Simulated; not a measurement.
# What SrZrO3 (model cell, started as cubic perovskite with Zr in the octahedra) distorts into, part 2 of 3

Aim: this structure of SrZrO3 (model cell, started as cubic perovskite with Zr in the octahedra) is to be tested for unstable modes, and one is followed downhill.

DFT PBEsol, scalar-relativistic, plane waves, PAW; PAW set soft_1.

So far, highest frequency on the path or at a solved wavevector (cm⁻¹): step 2 (phonons on a q mesh) 851. Also lowest frequency on the path (cm⁻¹): step 2 -183.

The structure was built from a prototype and need not be the compound's stable phase.

## Step 4: The mode frozen in, largest atomic shift 0.45 Å

The atoms are moved along the unstable eigenvector, the largest shift by 0.45 Å, with the cell fixed.

File input.yaml:

```yaml
crystal:
  lattice:
    - [4.1298466918, 4.1298466918, 0.0]
    - [4.1298466918, 0.0, 4.1298466918]
    - [4.1298466918, 0.0, -4.1298466918]
  atoms:
    - { symbol: Sr, position: [0.0, 0.5, 0.5] }
    - { symbol: Sr, position: [0.0, 0.0, 1.0] }
    - { symbol: Zr, position: [0.5, 0.25, 0.75] }
    - { symbol: Zr, position: [0.5, 0.75, 0.25] }
    - { symbol: O, position: [0.5770483931, 0.5, 0.5] }
    - { symbol: O, position: [0.4229516069, 0.0, 0.0] }
    - { symbol: O, position: [0.0, 0.5770483931, 0.0] }
    - { symbol: O, position: [0.0, -0.0770483931, 0.5] }
    - { symbol: O, position: [0.5770483931, 0.4229516069, 0.0] }
    - { symbol: O, position: [0.4229516069, 0.0770483931, 0.5] }
kpoints:
  mp_grid: { grid: [6, 6, 6] }
hamiltonian:
  xc: pbesol
  pseudopotentials: { kind: paw, paw: { folder: soft_1 }, xc_functional: pbe }
scf:
  occupations: { method: gaussian, width: 0.02 }
output:
  forces: true
  stress: true
  eigenvalues: true
```

Command:

```bash
> dft run input.yaml --threads 4 --pin off --max-ram 16384MiB --backend cpu --events-out ev --progress --plain --runs-dir out
```

Numbers of over 12 decimals in the logs are rounded to 6 here.

The log of the run:

```text
[...]
Crystal: 10 atoms, lattice volume = 140.874 Å³
Basis set: ecut = 420 eV, 2733 PW (Γ), exchange–correlation on 80×80×80 points (8 copies of the dense FFT grid, shifted against one another)
Bands: 50, of which v1, the nominal top of the filled ones, is band 40 counted from 1 (39 counted from 0)
Symmetry: 12 space group operations
[...]
k-points: 32 of 216
[...]
k-point 0: bands = [... 36 lower, 8.2940, 8.3562, 8.3562, 8.5348, 12.2923, 12.3407, 12.3407, 13.8349, ... 5 higher]
  k-point 1: bands = [... 36 lower, 8.1606, 8.2400, 8.3792, 8.3792, 12.5342, 12.6250, 12.6250, 14.3285, ... 5 higher]
  k-point 2: bands = [... 36 lower, 7.8991, 8.1772, 8.2284, 8.2284, 13.1491, 13.2283, 13.2283, 14.2475, ... 5 higher]
  k-point 31: bands = [... 36 lower, 8.0340, 8.0340, 8.3326, 8.3326, 13.4061, 13.4061, 14.0027, 14.0027, ... 5 higher]
[key lines of the parts left out:]
SCF converged after 8 iterations
Free energy (F): -18625.129828 eV
Fermi energy:    10.440477 eV
P = ⅓ Tr σ = -4.3896 GPa (-43.896 kbar)
```

Elapsed: 4.2 s, on 4 threads of Arm Neoverse V1, shared host; peak memory 0.56 GiB; 16 s of CPU time.

Numbers from this step:

```
pressure                         : -4.390 GPa
gap on the k-mesh                : 3.704 eV
energy from the undistorted cell : -41.07 meV/atom
```

The energy, extrapolated to zero smearing, is -41.07 meV/atom against the undistorted cell.

The run ends at a pressure of -4.39 GPa, with forces up to 0.24 eV/Å.

## Step 5: Energy along the mode, all amplitudes (two of the runs are shown above)

An imaginary frequency means negative curvature, so the energy should fall and then rise again as anharmonic terms take over.

Numbers from this step:

| Quantity | Value |
| --- | --- |
| depth at the lowest point sampled | 41.07 meV/atom |
| largest atomic shift at that point | 0.45 Å |

Energy from the parent against largest atomic shift:

| largest atomic shift (Å) | energy from the parent (meV/atom) |
| --- | --- |
| 0.000 | 0 |
| 0.040 | -0.938 |
| 0.080 | -3.69 |
| 0.140 | -10.8 |
| 0.220 | -23.8 |
| 0.320 | -39.6 |
| 0.450 | -41.1 |
| 0.600 | 25.5 |

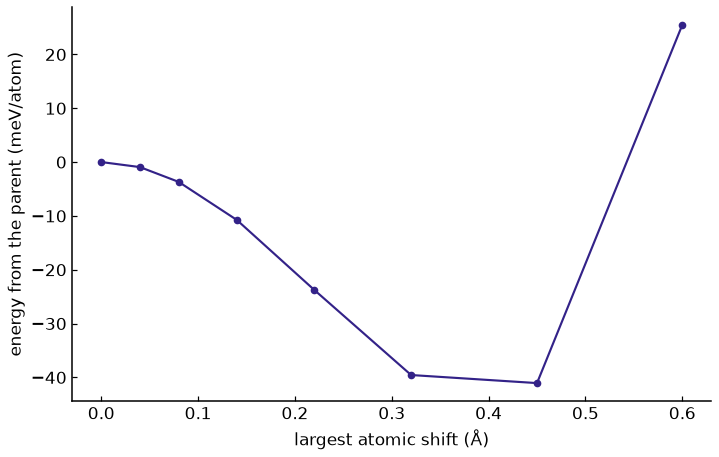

Energy from the parent against largest atomic shift.

Displacement at unit largest shift by atom:

| atom | x (Å) | y (Å) | z (Å) | size |
| --- | --- | --- | --- | --- |
| Sr1 | 0.000 | 0.000 | 0.000 | 0.000 |
| Sr2 | 0.000 | 0.000 | 0.000 | 0.000 |
| Zr3 | 0.000 | 0.000 | 0.000 | 0.000 |
| Zr4 | 0.000 | 0.000 | 0.000 | 0.000 |
| O5 | 0.707 | 0.707 | 0.000 | 1.000 |
| O6 | -0.707 | -0.707 | 0.000 | 1.000 |
| O7 | 0.707 | 0.000 | 0.707 | 1.000 |
| O8 | -0.707 | 0.000 | -0.707 | 1.000 |
| O9 | 0.000 | 0.707 | -0.707 | 1.000 |
| O10 | 0.000 | -0.707 | 0.707 | 1.000 |

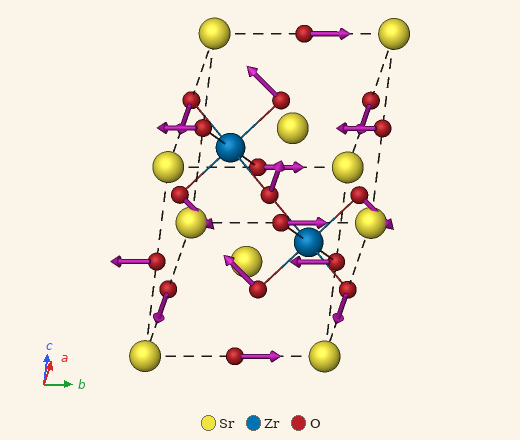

Displacement at unit largest shift as arrows, the longest 1.000 Å. Some periodic images of atoms are drawn too.

The lowest of the steps tried is at 0.45 Å, 41.1 meV/atom below the parent; the bottom of the well need not coincide with a step.

## Step 6: Relaxing from the distorted cell

Starting from the lowest point found, all atoms and the cell are let go, so that strain and other modes of the same symmetry can join in.

input.yaml: that of step 4 with these lines changed.

```diff
@@ -22,3 +22,3 @@
 scf:
-  occupations: { method: gaussian, width: 0.02 }
+  occupations: { method: fixed }
 output:
@@ -27 +27,6 @@
   eigenvalues: true
+relax:
+  adjacent_minimum: "off"
+  f_tol: 0.002
+  max_steps: 120
+  cell: { stress_tol: 0.03 }
```

The log of the run:

```text
[...]
Crystal: 10 atoms, lattice volume = 140.874 Å³
Basis set: ecut = 420 eV, 2733 PW (Γ), exchange–correlation on 80×80×80 points (8 copies of the dense FFT grid, shifted against one another)
Bands: 50, of which v1, the nominal top of the filled ones, is band 40 counted from 1 (39 counted from 0)
Symmetry: 12 space group operations
[...]
k-points: 32 of 216
[...]
SCF iter   1: F=—  HF=-18625.787558 eV  |F-HF|=—  |Δ(HF+E_count)|=         —  Δρ=5.80e-2  dr2=3.56e0  ethr=3.10e-3  ⟨swp⟩=5.7  Hψ=6647  notcnv=0  defer=228
[...]
SCF iter   8: F=-18625.129828 eV  HF=-18625.129828 eV  |F-HF|=3.30e-9  |Δ(HF+E_count)|=   3.62e-8  Δρ=2.87e-6  dr2=7.55e-9  ethr=1.25e-10  ⟨swp⟩=18.4  Hψ=11021  notcnv=0
SCF 1 converged in 8 iterations: F = -18625.129828 eV  dr2 = 7.55e-9
[...]
relax step   1: F+E_penalty+E_count = -18625.12982773 eV  Δ(F+E_penalty+E_count) = +0.000e0 eV  max|allowed force component| = 1.684e-1 eV/Å  Δτ_max = 0.0000 Å  P = -4.390 GPa  Ω = 140.874 Å³  (8 SCF iters, dr2 threshold 1.00e-7 eV, accepted)
Crystal: 10 atoms, lattice volume = 135.365 Å³
Basis set: ecut = 420 eV, 2691 PW (Γ), exchange–correlation on 80×80×80 points (8 copies of the dense FFT grid, shifted against one another)
[...]
iter 1 solved again at ethr=2.73e-5 eV; its pass at ethr=3.10e-3 eV (dr2=2.18e-2 eV) is discarded
[...]
SCF iter   6: F=-18625.197543 eV  HF=-18625.197543 eV  |F-HF|=8.93e-9  |Δ(HF+E_count)|=   1.11e-6  Δρ=6.67e-6  dr2=5.60e-8  ethr=1.25e-9  ⟨swp⟩=16.1  Hψ=10436  notcnv=0
SCF 2 converged in 6 iterations: F = -18625.197543 eV  dr2 = 5.60e-8
[...]
relax step   2: F+E_penalty+E_count = -18625.19754327 eV  Δ(F+E_penalty+E_count) = -6.772e-2 eV  max|allowed force component| = 2.184e-2 eV/Å  Δτ_max = 0.0217 Å  P = +2.084 GPa  Ω = 135.365 Å³  energy of the carried Pulay correction = +1.114e-2 eV  (6 SCF iters, dr2 threshold 1.00e-6 eV, accepted)
Crystal: 10 atoms, lattice volume = 137.100 Å³
Basis set: ecut = 420 eV, 2721 PW (Γ), exchange–correlation on 80×80×80 points (8 copies of the dense FFT grid, shifted against one another)
[...]
SCF iter   5: F=-18625.215923 eV  HF=-18625.215923 eV  |F-HF|=1.25e-7  |Δ(HF+E_count)|=   2.19e-6  Δρ=1.20e-5  dr2=1.24e-7  ethr=1.25e-9  ⟨swp⟩=14.3  Hψ=10947  notcnv=0
SCF 3 converged in 5 iterations: F = -18625.215923 eV  dr2 = 1.24e-7
relax step   3: F+E_penalty+E_count = -18625.21592283 eV  Δ(F+E_penalty+E_count) = -1.838e-2 eV  max|allowed force component| = 2.639e-2 eV/Å  Δτ_max = 0.0093 Å  P = +0.302 GPa  Ω = 137.100 Å³  energy of the carried Pulay correction = +7.580e-3 eV  (5 SCF iters, dr2 threshold 1.00e-6 eV, accepted)
[...]
relax step   4: F+E_penalty+E_count = -18625.21731826 eV  Δ(F+E_penalty+E_count) = -1.395e-3 eV  max|allowed force component| = 2.504e-3 eV/Å  Δτ_max = 0.0099 Å  P = +0.044 GPa  Ω = 137.382 Å³  energy of the carried Pulay correction = +7.007e-3 eV  (5 SCF iters, dr2 threshold 7.97e-7 eV, accepted)
[...]
relax step   5: F+E_penalty+E_count = -18625.21734771 eV  Δ(F+E_penalty+E_count) = -2.944e-5 eV  max|allowed force component| = 2.332e-4 eV/Å  Δτ_max = 0.0009 Å  P = +0.002 GPa  Ω = 137.394 Å³  energy of the carried Pulay correction = +6.983e-3 eV  (5 SCF iters, dr2 threshold 2.33e-8 eV, accepted)
[...]
relax step   6: F+E_penalty+E_count = -18625.21143869 eV  Δ(F+E_penalty+E_count) = +5.909e-3 eV  max|allowed force component| = 2.221e-4 eV/Å  Δτ_max = 0.0000 Å  P = -0.087 GPa  Ω = 137.394 Å³  stress off target by 1.20e-1 GPa  SCF on the basis re-selected at this cell (its energy is not comparable with the rows above)  (5 SCF iters)
[...]
relax step   7: F+E_penalty+E_count = -18625.21162558 eV  Δ(F+E_penalty+E_count) = -1.869e-4 eV  max|allowed force component| = 8.763e-5 eV/Å  Δτ_max = 0.0004 Å  P = -0.000 GPa  Ω = 137.314 Å³  energy of the carried Pulay correction = +1.592e-4 eV  (4 SCF iters, dr2 threshold 3.61e-8 eV, accepted)
[...]
SCF iter   1: F=—  HF=-18625.211374 eV  |F-HF|=—  |Δ(HF+E_count)|=         —  Δρ=7.17e-6  dr2=1.84e-8  ethr=2.58e-7  ⟨swp⟩=4.0  Hψ=11619  notcnv=0  defer=253
eigensolver tolerance schedule: the retry pair's looser diagonalisation over-reported the residual by 11186.23 of it (diagonalisation noise at 13.47 of the residual, at the tolerance the schedule requests for it); recorded, not acted on — ethr = c·dr2/N_el stays at c = 1.0e-1
[...]
SCF iter   2: F=—  HF=-18625.211380 eV  |F-HF|=—  |Δ(HF+E_count)|=   5.85e-6  Δρ=3.60e-6  dr2=7.21e-9  ethr=2.31e-11  ⟨swp⟩=3.8  Hψ=4207  notcnv=0  defer=252
[...]
SCF iter   5: F=-18625.211380 eV  HF=-18625.211380 eV  |F-HF|=3.64e-12  |Δ(HF+E_count)|=  2.18e-11  Δρ=8.44e-8  dr2=6.31e-12  ethr=1.00e-12  ⟨swp⟩=18.8  Hψ=11023  notcnv=0
SCF 8 converged in 5 iterations: F = -18625.211380 eV  dr2 = 6.31e-12
relax step   8: F+E_penalty+E_count = -18625.21138008 eV  Δ(F+E_penalty+E_count) = +2.455e-4 eV  max|allowed force component| = 7.847e-5 eV/Å  Δτ_max = 0.0000 Å  P = -0.002 GPa  Ω = 137.314 Å³  stress off target by 2.64e-3 GPa  SCF on the basis re-selected at this cell (its energy is not comparable with the rows above)  (5 SCF iters)
[...]
SCF converged after 5 iterations
Free energy (F): -18625.211380 eV
[...]
Internal energy: -18625.211380 eV  (E = F + TS)
E sigma→0 (E₀):  -18625.211380 eV
Fermi energy:    8.961888 eV
[...]
--- Forces (eV/Å), atoms counted from 1 ---
  atom   1  Sr     0.00000000     0.00000000     0.00000000
  atom   2  Sr    -0.00000000    -0.00000000    -0.00000000
  atom   3  Zr    -0.00000000    -0.00000000     0.00000000
  atom   4  Zr    -0.00000000     0.00000000     0.00000000
  atom   5  O      0.00007847     0.00007847    -0.00000000
  atom   6  O     -0.00007847    -0.00007847     0.00000000
  atom   7  O      0.00007847    -0.00000000     0.00007847
  atom   8  O     -0.00007847     0.00000000    -0.00007847
  atom   9  O     -0.00000000     0.00007847    -0.00007847
  atom  10  O      0.00000000    -0.00007847     0.00007847
  max |Σ_I F_I| component: 1.21e-17 eV/Å
--- Stress (GPa, compression-positive) ---
       -0.001784       0.000426       0.000426
        0.000426      -0.001784      -0.000426
        0.000426      -0.000426      -0.001784
  P = ⅓ Tr σ = -0.0018 GPa (-0.018 kbar)
--- Band table (eV; the first three rows and the last of 32) ---
  k-point 0: bands = [... 36 lower, 8.6998, 8.7538, 8.7538, 8.9293, 12.6671, 12.7669, 12.7669, 14.3490, ... 6 higher]
  k-point 1: bands = [... 36 lower, 8.5614, 8.6558, 8.7655, 8.7655, 12.9345, 13.0689, 13.0689, 14.8455, ... 6 higher]
  k-point 2: bands = [... 36 lower, 8.2168, 8.5752, 8.5755, 8.5755, 13.6168, 13.7025, 13.7025, 14.7694, ... 6 higher]
  k-point 31: bands = [... 36 lower, 8.3981, 8.3981, 8.6774, 8.6774, 13.9326, 13.9326, 14.5875, 14.5875, ... 6 higher]
--- Relaxed structure (6 steps of the walk, 6 accepted, 2 SCFs on fresh bases) ---
  F+E_penalty+E_count = -18625.21138008 eV   max|allowed force component| = 7.847e-5 eV/Å   (the final SCF, on the basis selected at the relaxed cell)
  cell:  # Å, volume = 137.3140 Å³
    - [4.107486, 4.107486, 1.5612511283791264e-17]
    - [4.107486, 1.5612511283791264e-17, 4.107486]
    - [4.082110, 0.025376, -4.082110]
  atoms:
    - { symbol: Sr, position: [0, 0.5, 0.500000] }
    - { symbol: Sr, position: [4.336808689942018e-19, 0.0, 1.0] }
    - { symbol: Zr, position: [0.500000, 0.250000, 0.750000] }
    - { symbol: Zr, position: [0.500000, 0.750000, 0.250000] }
    - { symbol: O, position: [0.570298, 0.5, 0.500000] }
    - { symbol: O, position: [0.429702, 6.042029694065374e-19, -6.117618637522564e-19] }
    - { symbol: O, position: [4.336808689942018e-19, 0.570298, 0.0] }
    - { symbol: O, position: [-6.505213034913027e-19, -0.070298, 0.500000] }
    - { symbol: O, position: [0.570298, 0.429702, 0.0] }
    - { symbol: O, position: [0.429702, 0.070298, 0.5] }
```

Wall time 32 s (4 threads); peak memory 0.59 GiB; 2.1 min of CPU time.

Relaxation path:

| step | energy less that of the first step (eV) | largest force component (eV/Å) | pressure (GPa) | volume (Å³) |
| --- | --- | --- | --- | --- |
| 1 | 0.0000 | 0.1684 | -4.39 | 140.87 |
| 2 | -0.0677 | 0.0218 | 2.08 | 135.36 |
| 3 | -0.0861 | 0.0264 | 0.30 | 137.10 |
| 4 | -0.0875 | 0.0025 | 0.04 | 137.38 |
| 5 | -0.0875 | 0.0002 | 0.00 | 137.39 |
| 6* | -0.0816 | 0.0002 | -0.09 | 137.39 |
| 7 | -0.0818 | 0.0001 | 0.00 | 137.31 |
| 8* | -0.0816 | 0.0001 | 0.00 | 137.31 |

Relaxation steps marked * repeat the geometry before them on a plane-wave basis chosen anew for their cell, so energy and pressure can jump there.

Forces are held to the 12 operations that the run works with; a distortion that breaks them can't arise in this run.

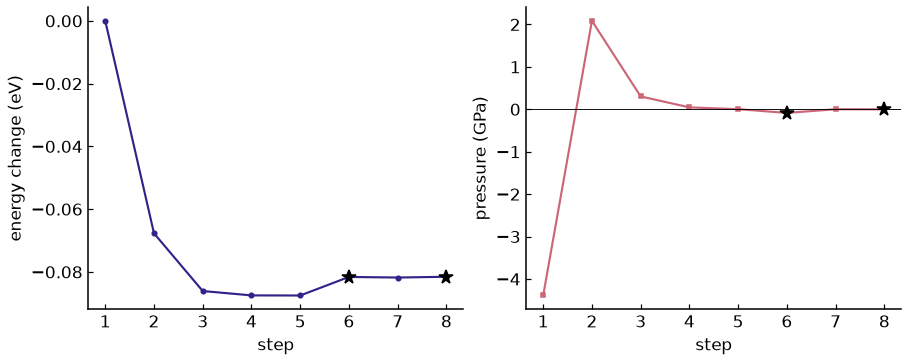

Energy and pressure along the relaxation. Stars mark steps on a basis chosen anew.

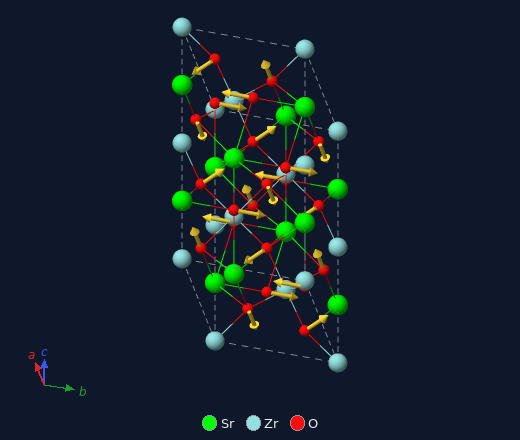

Displacements in the relaxation, exaggerated, measured against the changing cell; the longest in the cell stands for 0.04 Å. Bonds to atoms that aren't drawn are left out. Some periodic images of atoms are drawn too.

| conventional cell, symmetrised | before | after | change |
| --- | --- | --- | --- |
| a (Å) | 5.840 | 5.809 | -0.5 % |
| b (Å) | 5.840 | 5.809 | -0.5 % |
| c (Å) | 14.306 | 14.097 | -1.5 % |
| volume (Å³/atom) | 14.09 | 13.73 | -2.5 % |

The atoms that moved most (Å, as changes of fractional coordinates times the final cell):

| atom | dx | dy | dz | length |
| --- | --- | --- | --- | --- |
| O6 | 0.028 | 0.028 | 0.000 | 0.039 |
| O10 | 0.000 | 0.028 | -0.028 | 0.039 |
| O9 | 0.000 | -0.028 | 0.028 | 0.039 |
| O8 | 0.028 | 0.000 | 0.028 | 0.039 |
| O5 | -0.028 | -0.028 | 0.000 | 0.039 |
| O7 | -0.028 | 0.000 | -0.028 | 0.039 |

Final coordinates:

```cif
data_structure
_symmetry_space_group_name_H-M 'P 1'
_symmetry_Int_Tables_number 1
_cell_length_a 5.8089
_cell_length_b 5.8089
_cell_length_c 5.7730
_cell_angle_alpha 90.000
_cell_angle_beta 59.794
_cell_angle_gamma 60.000
_cell_volume 137.31
loop_
_atom_site_label
_atom_site_type_symbol
_atom_site_fract_x
_atom_site_fract_y
_atom_site_fract_z
_atom_site_occupancy
Sr1 Sr 0.00000 0.50000 0.50000 1
Sr2 Sr 0.00000 0.00000 0.00000 1
Zr3 Zr 0.50000 0.25000 0.75000 1
Zr4 Zr 0.50000 0.75000 0.25000 1
O5 O 0.57030 0.50000 0.50000 1
O6 O 0.42970 0.00000 0.00000 1
O7 O 0.00000 0.57030 0.00000 1
O8 O 0.00000 0.92970 0.50000 1
O9 O 0.57030 0.42970 0.00000 1
O10 O 0.42970 0.07030 0.50000 1
```

Numbers from this step:

* pressure: -0.001784 GPa
* gap on the k-mesh: 3.705 eV
* volume per atom: 13.73 Å³

The distorted start has space group R-3c; the relaxation ends in R-3c.

## Step 7: The new phase in its own primitive cell

The relaxed structure is symmetrised, reduced to its primitive cell and relaxed tightly, as its phonons need.

input.yaml, the sections that differ from step 6:

```yaml
crystal:
  lattice:
    - [2.9044309199, 1.6768739735, 4.6989634353]
    - [-2.9044309199, 1.6768739735, 4.6989634353]
    - [0.0, -3.3537479469, 4.6989634353]
  atoms:
    - { symbol: Sr, position: [0.25, 0.25, 0.25] }
    - { symbol: Sr, position: [0.75, 0.75, 0.75] }
    - { symbol: Zr, position: [0.5, 0.5, 0.5] }
    - { symbol: Zr, position: [0.0, 0.0, 0.0] }
    - { symbol: O, position: [0.8202980711, 0.25, 0.6797019289] }
    - { symbol: O, position: [0.1797019289, 0.75, 0.3202980711] }
    - { symbol: O, position: [0.3202980711, 0.1797019289, 0.75] }
    - { symbol: O, position: [0.6797019289, 0.8202980711, 0.25] }
    - { symbol: O, position: [0.75, 0.3202980711, 0.1797019289] }
    - { symbol: O, position: [0.25, 0.6797019289, 0.8202980711] }
relax:
  adjacent_minimum: "off"
  f_tol: 0.001
  max_steps: 60
  cell: { stress_tol: 0.01 }
# kpoints, hamiltonian, scf, output: as in step 6
```

The log of the run:

```text
[...]
Crystal: 10 atoms, lattice volume = 137.314 Å³
Basis set: ecut = 420 eV, 2721 PW (Γ), exchange–correlation on 80×80×80 points (8 copies of the dense FFT grid, shifted against one another)
Bands: 50, of which v1, the nominal top of the filled ones, is band 40 counted from 1 (39 counted from 0)
Symmetry: 12 space group operations
[...]
k-points: 32 of 216
[...]
- { symbol: Zr, position: [0.5, 0.5, 0.5] }
    - { symbol: Zr, position: [0.0, 0.0, 0.0] }
    - { symbol: O, position: [0.820298, 0.250000, 0.6797019289] }
    - { symbol: O, position: [0.179702, 0.750000, 0.320298] }
    - { symbol: O, position: [0.320298, 0.179702, 0.75] }
    - { symbol: O, position: [0.679702, 0.820298, 0.250000] }
    - { symbol: O, position: [0.75, 0.3202980711, 0.179702] }
    - { symbol: O, position: [0.250000, 0.679702, 0.820298] }
[key lines of the parts left out:]
SCF converged after 6 iterations
Free energy (F): -18625.211380 eV
Fermi energy:    8.961889 eV
P = ⅓ Tr σ = -0.0018 GPa (-0.018 kbar)
```

Run time: 9 s. Hardware: 4 threads; peak memory 0.58 GiB; 35 s of CPU time.

Little changed from the start: no atom moved by 0.005 Å and no cell edge by 0.1 %.

Numbers from this step:

```yaml
pressure: -0.001783 GPa
direct_gap_on_mesh: 3.738 eV
```

The largest force component left is 0.11 meV/Å and the pressure is -0.002 GPa, within the tolerances set. The cell now holds 13.73 Å³/atom.

(Part 2 of 3 ends here.)

[Logs are printed without paths, hosts, clocks, repeated set-up lines and the standing remarks that a program may print on its own settings, such as how far it seeks lower states.]

[Hosts, paths, dates, database ids (printed as entryN), source tags and the programs' standing remarks are cut or masked in the printed files.]
